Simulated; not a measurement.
## TlB2 (built on the sites of a database entry of AgB2): phonons and vibrational spectra

Task: relax TlB2 (built on the sites of a database entry of AgB2), then find its harmonic phonons.

Calculated with an electronic-structure code; DFT LDA, scalar-relativistic, plane waves, PAW.

The structure was built from a prototype and need not be the compound's stable phase.

## (1) The structure

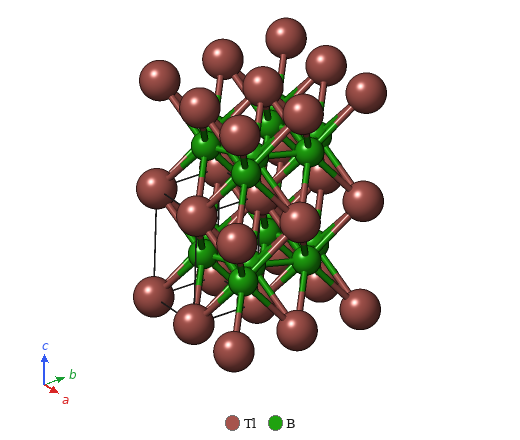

Start, viewed slightly off an axis; thallium brown, boron green. 2×2×2 cells are drawn. Some periodic images of atoms are drawn too.

As a file:

```cif
data_structure
_symmetry_space_group_name_H-M 'P 1'
_symmetry_Int_Tables_number 1
_cell_length_a 3.0000
_cell_length_b 3.0000
_cell_length_c 3.2400
_cell_angle_alpha 90.000
_cell_angle_beta 90.000
_cell_angle_gamma 120.000
_cell_volume 25.25
loop_
_atom_site_label
_atom_site_type_symbol
_atom_site_fract_x
_atom_site_fract_y
_atom_site_fract_z
_atom_site_occupancy
Tl1 Tl 0.00000 0.00000 0.00000 1
B2 B 0.33333 0.66667 0.50000 1
B3 B 0.66667 0.33333 0.50000 1
```

## (2) Rough relaxation

The start is far from rest, so a relaxation with loose tolerances brings it close first.

input.yaml reads:

```yaml
crystal:
  lattice:
    - [3.0, 0.0, 0.0]
    - [-1.5, 2.59808, 0.0]
    - [0.0, 0.0, 3.24]
  atoms:
    - { symbol: Tl, position: [0.0, 0.0, 0.0] }
    - { symbol: B, position: [0.3333333333, 0.6666666667, 0.5] }
    - { symbol: B, position: [0.6666666667, 0.3333333333, 0.5] }
kpoints:
  mp_grid: { grid: [9, 9, 6] }
hamiltonian:
  xc: lda
scf:
  occupations: { method: gaussian, width: 0.1 }
output:
  forces: true
  stress: true
  eigenvalues: true
relax:
  adjacent_minimum: "off"
  f_tol: 0.05
  max_steps: 80
  cell: { stress_tol: 0.5 }
```

Run with:

```
$ dft run input.yaml --threads 8 --pin off --max-ram 14336MiB --backend cpu --events-out ev --progress --plain --runs-dir out
```

Numbers of over 12 decimals in the logs are rounded to 6 here.

The program printed:

```text
The last accepted step is kept in <dir> (removed where the run ends without a failure and the disk answers)
Engine: dft, aarch64-unknown-linux-gnu
Pseudopotentials: kind: paw
Pseudopotential: Tl, paw, valence charge 13, recommended cutoff 420 eV (normal), Tl.paw
Pseudopotential: B, paw, valence charge 3, recommended cutoff 420 eV (normal), B.paw
Functional definition: SPW92
  exchange = slater_x
[...]
F+E_penalty+E_count = -11443.93328628 eV   max|allowed force component| = 1.234e-16 eV/Å   (the final SCF, on the basis selected at the relaxed cell)
  cell:  # Å, volume = 38.8344 Å³
    - [3.085384, 0, 0]
    - [-1.542692, 2.672021, 2.3187196613424327e-17]
    - [0, 2.89161888025335e-17, 4.710511]
  atoms:
    - { symbol: Tl, position: [0, 0, 0.0] }
    - { symbol: B, position: [0.333333, 0.666667, 0.500000] }
    - { symbol: B, position: [0.666667, 0.333333, 0.500000] }
[key lines of the parts left out:]
SCF converged after 6 iterations
Free energy (F): -11443.933286 eV
Fermi energy:    10.933319 eV
P = ⅓ Tr σ = -0.0861 GPa (-0.861 kbar)
```

It took 5.6 s on 8 threads of Arm Neoverse V1, shared host; peak memory 0.34 GiB; 31 s of CPU time.

Relaxation path:

| step | energy less that of the first step (eV) | largest force component (eV/Å) | pressure (GPa) | volume (Å³) |
| --- | --- | --- | --- | --- |
| 1 | 0.0000 | 0.0000 | 103.35 | 25.25 |
| 2 | -1.4242 | 0.0000 | 59.64 | 27.91 |
| 3 | -2.2052 | 0.0000 | 33.59 | 30.21 |
| 4 | -2.6445 | 0.0000 | 17.05 | 32.42 |
| 5 | -2.8797 | 0.0000 | 7.67 | 34.06 |
| 6 | -3.0004 | 0.0000 | 2.30 | 35.23 |
| 7 | -3.0400 | 0.0000 | 5.12 | 35.03 |
| 8 | -3.0475 | 0.0000 | -1.19 | 36.23 |
| 9 | -3.0591 | 0.0000 | -0.24 | 36.09 |
| 10 | -3.0602 | 0.0000 | 0.00 | 36.04 |
| 11* | -3.2449 | 0.0000 | 5.31 | 36.04 |
| 12 | -3.3152 | 0.0000 | 2.49 | 37.11 |
| 13 | -3.3281 | 0.0000 | 0.42 | 37.93 |
| 14 | -3.3312 | 0.0000 | -0.40 | 38.44 |
| 15 | -3.3349 | 0.0000 | 0.00 | 38.65 |
| 16 | -3.3239 | 0.0000 | 0.34 | 39.30 |
| 17 | -3.3352 | 0.0000 | -0.05 | 38.83 |
| 18* | -3.3401 | 0.0000 | -0.09 | 38.83 |

Relaxation steps marked * repeat the geometry before them on a plane-wave basis chosen anew for their cell, so energy and pressure can jump there. Relaxation step 16 was tried and not accepted.

Forces are held to the 24 operations that the run works with; a distortion that breaks them can't arise in this run.

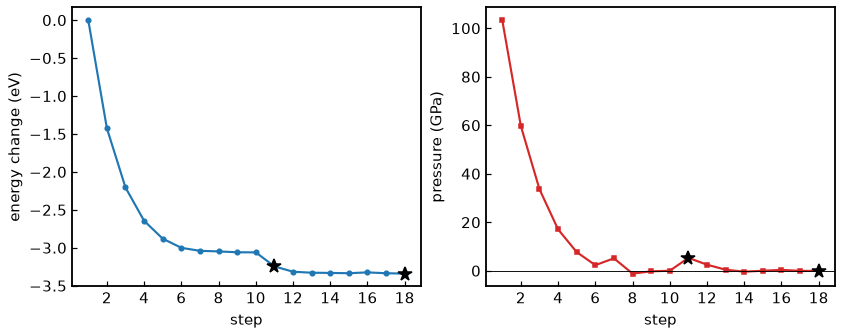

Energy and pressure along the relaxation. Stars mark steps on a basis chosen anew.

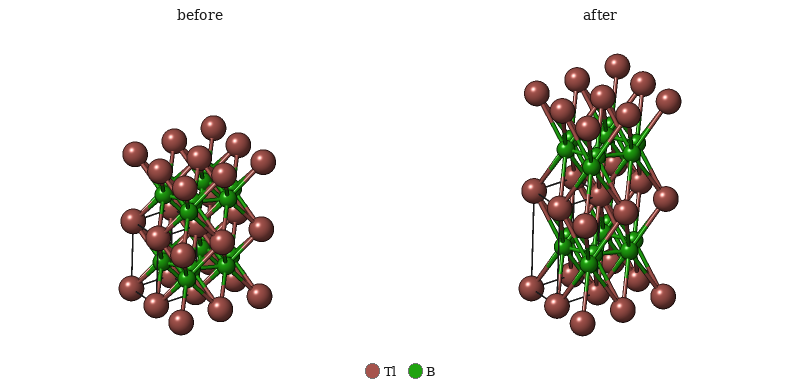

The structure before and after the relaxation, drawn at the same scale.

| cell as run | before | after | change |
| --- | --- | --- | --- |
| a (Å) | 3.000 | 3.085 | +2.8 % |
| b (Å) | 3.000 | 3.085 | +2.8 % |
| c (Å) | 3.240 | 4.711 | +45.4 % |
| volume (Å³/atom) | 8.42 | 12.94 | +53.8 % |

The relaxed structure:

```xyz
3
Lattice="3.0854 0.0000 0.0000 -1.5427 2.6720 0.0000 0.0000 0.0000 4.7105" Properties=species:S:1:pos:R:3 pbc="T T T"
Tl    0.0000    0.0000    0.0000
B     0.0000    1.7813    2.3553
B     1.5427    0.8907    2.3553
```

Numbers from this step:

- pressure: -0.08613 GPa
- volume per atom: 12.94 Å³
- gap on the k-mesh: 0 eV

In this step the volume went from 8.42 to 12.94 Å³/atom.

## (3) Relaxation

The cell and atoms are relaxed, since residual forces and stress would shift the frequencies.

input.yaml, the sections that differ from step 2:

```yaml
crystal:
  lattice:
    - [3.0853841973, 0.0, 0.0]
    - [-1.5426920986, 2.6720210953, 0.0]
    - [0.0, 0.0, 4.7105107419]
  atoms:
    - { symbol: Tl, position: [0.0, 0.0, 0.0] }
    - { symbol: B, position: [0.3333333333, 0.6666666667, 0.5] }
    - { symbol: B, position: [0.6666666667, 0.3333333333, 0.5] }
kpoints:
  mp_grid: { grid: [15, 15, 8] }
relax:
  adjacent_minimum: "off"
  f_tol: 0.005
  max_steps: 80
  cell: { stress_tol: 0.05 }
# hamiltonian, scf, output: as in step 2
```

The program printed:

```text
[...]
Crystal: 3 atoms, lattice volume = 38.834 Å³
Basis set: ecut = 420 eV, 747 PW (Γ)
Bands: 14, of which v1, the nominal top of the filled ones, is band 10 counted from 1 (9 counted from 0)
Symmetry: 24 space group operations
[...]
k-points: 135 of 1800
[...]
k-point 134: bands = [... 6 lower, 5.4667, 6.1661, 7.6796, 9.5087, 9.5087, 17.1068, 17.1068, 18.9507]
--- Relaxed structure (3 steps of the walk, 3 accepted, 1 SCFs on fresh bases) ---
[...]
cell:  # Å, volume = 38.9292 Å³
    - [3.083785, -2.8852601937280095e-11, 0]
    - [-1.541892, 2.670636, 0]
    - [0.0, 0, 4.726902]
  atoms:
    - { symbol: Tl, position: [0, 0, 0] }
    - { symbol: B, position: [0.333333, 0.666667, 0.5] }
    - { symbol: B, position: [0.666667, 0.333333, 0.5] }
[key lines of the parts left out:]
SCF converged after 8 iterations
Free energy (F): -11443.930029 eV
Fermi energy:    10.883016 eV
P = ⅓ Tr σ = -0.0229 GPa (-0.229 kbar)
```

Run time: 2.9 s. Hardware: 8 threads; peak memory 0.41 GiB; 19 s of CPU time.

Relaxation path:

| step | energy less that of the first step (eV) | largest force component (eV/Å) | pressure (GPa) | volume (Å³) |
| --- | --- | --- | --- | --- |
| 1 | 0.0000 | 0.0000 | 0.05 | 38.83 |
| 2 | 0.0000 | 0.0000 | -0.06 | 38.90 |
| 3 | 0.0000 | 0.0000 | -0.02 | 38.93 |
| 4* | -0.0001 | 0.0000 | -0.02 | 38.93 |

Relaxation steps marked * repeat the geometry before them on a plane-wave basis chosen anew for their cell, so energy and pressure can jump there.

Forces are held to the 24 operations that the run works with; a distortion that breaks them can't arise in this run.

| conventional cell, symmetrised | before | after | change |
| --- | --- | --- | --- |
| a (Å) | 3.085 | 3.084 | -0.1 % |
| b (Å) | 3.085 | 3.084 | -0.1 % |
| c (Å) | 4.711 | 4.727 | +0.3 % |
| volume (Å³/atom) | 12.94 | 12.98 | +0.2 % |

The relaxed structure:

```cif
data_structure
_symmetry_space_group_name_H-M 'P 1'
_symmetry_Int_Tables_number 1
_cell_length_a 3.0838
_cell_length_b 3.0838
_cell_length_c 4.7269
_cell_angle_alpha 90.000
_cell_angle_beta 90.000
_cell_angle_gamma 120.000
_cell_volume 38.93
loop_
_atom_site_label
_atom_site_type_symbol
_atom_site_fract_x
_atom_site_fract_y
_atom_site_fract_z
_atom_site_occupancy
Tl1 Tl 0.00000 0.00000 0.00000 1
B2 B 0.33333 0.66667 0.50000 1
B3 B 0.66667 0.33333 0.50000 1
```

Numbers from this step:

```yaml
pressure: -0.02286 GPa
volume_per_atom: 12.98 Å³
```

In this step the volume went from 12.94 to 12.98 Å³/atom.

## (4) Relaxing to small forces for the phonons

Phonons need a cell at rest on their own settings, so the relaxation is repeated with tight tolerances on forces and stress on the k mesh and occupations of the first response run.

input.yaml, the sections that differ from step 3:

```yaml
crystal:
  lattice:
    - [3.0837849438, 0.0, 0.0]
    - [-1.5418924719, 2.6706361011, 0.0]
    - [0.0, 0.0, 4.7269020422]
  atoms:
    - { symbol: Tl, position: [0.0, 0.0, 0.0] }
    - { symbol: B, position: [0.3333333333, 0.6666666667, 0.5] }
    - { symbol: B, position: [0.6666666667, 0.3333333333, 0.5] }
scf:
  occupations: { method: methfessel_paxton, width: 0.15 }
relax:
  adjacent_minimum: "off"
  f_tol: 0.001
  max_steps: 60
  cell: { stress_tol: 0.01 }
# kpoints, hamiltonian, output: as in step 3
```

The program printed:

```text
[...]
Crystal: 3 atoms, lattice volume = 38.929 Å³
Basis set: ecut = 420 eV, 747 PW (Γ)
Bands: 14, of which v1, the nominal top of the filled ones, is band 10 counted from 1 (9 counted from 0)
Symmetry: 24 space group operations
[...]
k-points: 135 of 1800
[...]
k-point 134: bands = [... 6 lower, 5.4733, 6.1710, 7.6849, 9.5128, 9.5128, 17.1166, 17.1166, 18.9608]
--- Relaxed structure (3 steps of the walk, 3 accepted, 1 SCFs on fresh bases) ---
[...]
cell:  # Å, volume = 38.9140 Å³
    - [3.083621, 0, 0]
    - [-1.541810, 2.670494, 0]
    - [0, 0, 4.725556]
  atoms:
    - { symbol: Tl, position: [0, 0, 0.0] }
    - { symbol: B, position: [0.333333, 0.666667, 0.500000] }
    - { symbol: B, position: [0.666667, 0.333333, 0.500000] }
[key lines of the parts left out:]
SCF converged after 4 iterations
Free energy (F): -11443.926656 eV
Fermi energy:    10.890500 eV
P = ⅓ Tr σ = 0.0011 GPa (0.011 kbar)
```

Elapsed: 2.6 s, on 8 threads; peak memory 0.41 GiB.

Little changed from the start: no atom moved by 0.005 Å and no cell edge by 0.1 %.

This step gave:

- pressure: 0.001052 GPa
- volume per atom: 12.97 Å³

The forces vanish by symmetry and the pressure is 0.001 GPa, within the tolerances set. The cell now holds 12.97 Å³/atom.

## (5) Zone-centre response

The zone centre comes first: it holds the modes that light can see, as far as symmetry allows. No field response is asked, since the mesh shows no gap.

input.yaml, the sections that differ from step 4:

```yaml
crystal:
  lattice:
    - [3.0836209206, 0.0, 0.0]
    - [-1.5418104603, 2.6704940529, 0.0]
    - [0.0, 0.0, 4.7255557886]
  atoms:
    - { symbol: Tl, position: [0.0, 0.0, 0.0] }
    - { symbol: B, position: [0.3333333333, 0.6666666667, 0.5] }
    - { symbol: B, position: [0.6666666667, 0.3333333333, 0.5] }
output:
  eigenvalues: true
phonons:
  method: dfpt
# kpoints, hamiltonian, scf: as in step 4
# relax: removed
```

The program printed:

```text
zone centre: on kpoints.mp_grid the ground state, and the responses unless they are solved on pairs of k-points, stand on 320 of the mesh's 1800 k-points, reduced under 4 symmetry operations, with k and −k counted as one. Each operation leaves every solved displacement unchanged or reverses it
[...]
Crystal: 3 atoms, lattice volume = 38.914 Å³
Basis set: ecut = 420 eV, 747 PW (Γ), exchange–correlation on 48×48×64 points (8 copies of the dense FFT grid, shifted against one another)
Bands: 14, of which v1, the nominal top of the filled ones, is band 10 counted from 1 (9 counted from 0)
Symmetry: 24 space group operations
k-points: 320 of 1800 (irreducible under 4 space group operations, time reversal used)
[...]
SCF iter   1: F=—  HF=-11443.936003 eV  |F-HF|=—  |Δ(HF+E_count)|=         —  Δρ=6.49e-3  dr2=3.31e-2  ethr=1.77e-3  ⟨swp⟩=5.4  Hψ=23334  notcnv=0
[...]
SCF iter   8: F=-11443.926656 eV  HF=-11443.926656 eV  |F-HF|=1.82e-12  |Δ(HF+E_count)|=  2.18e-11  S|Δr|=    0.00e0  Δρ=3.76e-8  dr2=3.33e-13  ethr=1.00e-12  ⟨swp⟩=6.0  Hψ=19123  notcnv=0
[...]
SCF 1 converged in 8 iterations: F = -11443.926656 eV  dr2 = 3.33e-13
[...]
DFPT response loops at Γ: preconditioner auto → Kerker (q_TF=auto, 2.421 Å⁻¹) (partly filled bands, converged f_vac=0.000); β = 1.00, the filter's whole step (`scf.mixing.beta` (0.50) is not read by the response loops under this deck's `scf.mixing.preconditioner`; to damp them name `kerker` or `kerker_dos`, under which they read `scf.mixing.beta`, and type it under 1.00, their step now; both keys bind the ground state too); Broyden in place of MSR1
SCF converged after 8 iterations
[...]
Free energy (F): -11443.926656 eV
[...]
Internal energy: -11443.925273 eV  (E = F + TS)
E sigma→0 (E₀):  -11443.926310 eV
Entropy (-TS):   -0.001383 eV (-0.461 meV/atom)
Fermi energy:    10.890500 eV
[...]
--- Band table (eV; the first three rows and the last of 320) ---
  k-point 0: bands = [... 6 lower, 5.2533, 5.8716, 11.9543, 11.9543, 18.1361, 18.1361, 19.6222, 20.2790]
  k-point 1: bands = [... 6 lower, 3.9774, 7.3117, 11.9456, 11.9456, 18.2252, 18.2252, 19.5618, 19.8901]
  k-point 2: bands = [... 6 lower, 2.6223, 9.1484, 11.9248, 11.9248, 18.1353, 18.4613, 18.4613, 19.4459]
  k-point 319: bands = [... 6 lower, 4.6522, 6.9078, 8.1364, 10.8599, 12.8867, 15.3200, 17.9181, 19.5627]
--- Phonons (Γ-DFPT): 4 representative perturbations + reference, on 320 of 1800 k-points (Σ response iterations 12) ---
  k mesh reduced under 4 symmetry operations, with k and −k counted as one. Each operation leaves every solved displacement unchanged or reverses it
  ASR residual: 2.385e-5 → 0.000e0 eV/Å²; symmetrization residual: 1.397e-6 eV/Å²
  ASR residual per site (eV/Å²): 1.53e-5 2.39e-5 2.39e-5
  Γ frequencies (cm⁻¹): -28.49 -28.49 0.00 0.00 0.00 172.37 221.67 221.67 543.51
  non-analytic LO–TO correction: not included (Born effective charges unavailable; polar crystals: no LO–TO splitting at Γ)
```

Wall time 11 s (8 threads); peak memory 0.8 GiB; 74 s of CPU time.

The column dr2 measures how far the density is from self-consistency, as an energy; F and HF (Harris–Foulkes) agree once it is small.

Numbers from this step:

* sum-rule residual before enforcement: 2.39e-5 eV/Å²
* point group: 6/mmm
* highest optical mode at the zone centre (no LO-TO term): 543.5 cm⁻¹
* lowest optical zone-centre mode: -28.49 cm⁻¹

Patterns of degenerate modes are one choice out of their space. The modes at Γ (shares of kinetic energy by element, %) (negative means imaginary):

| mode | frequency (cm⁻¹) | symmetry | Tl % | B % |
| --- | --- | --- | --- | --- |
| 1 | -28.5 | E1u | 10 | 90 |
| 2 | -28.5 | E1u | 10 | 90 |
| 3 | 0.0 | acoustic | 90 | 10 |
| 4 | 0.0 | acoustic | 90 | 10 |
| 5 | 0.0 | acoustic | 90 | 10 |
| 6 | 172.4 | A2u | 10 | 90 |
| 7 | 221.7 | E2g | 0 | 100 |
| 8 | 221.7 | E2g | 0 | 100 |
| 9 | 543.5 | B1g | 0 | 100 |

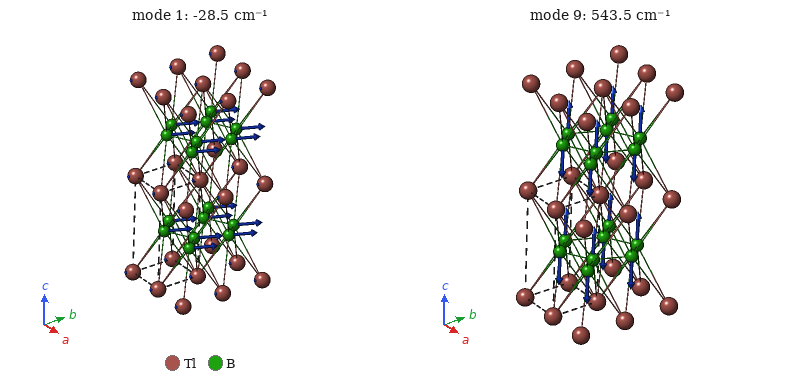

Displacement patterns of modes 1 and 9 at Γ; arrows are exaggerated. 2×2×2 cells are drawn. Some periodic images of atoms are drawn too.

Before it was imposed, the acoustic sum rule was missed by 2.4e-5 eV/Å². Small misses are needed for a sound result but don't prove that mesh and cutoff are converged. The lowest optical mode is imaginary, 28.5i cm⁻¹, so the energy falls along it.

[end of part 1 of 2]

[Logs are printed without paths, hosts, clocks, repeated set-up lines and the standing remarks that a program may print on its own settings, such as how far it seeks lower states.]

[Hosts, paths, dates, database ids (printed as entryN), source tags and the programs' standing remarks are cut or masked in the printed files.]
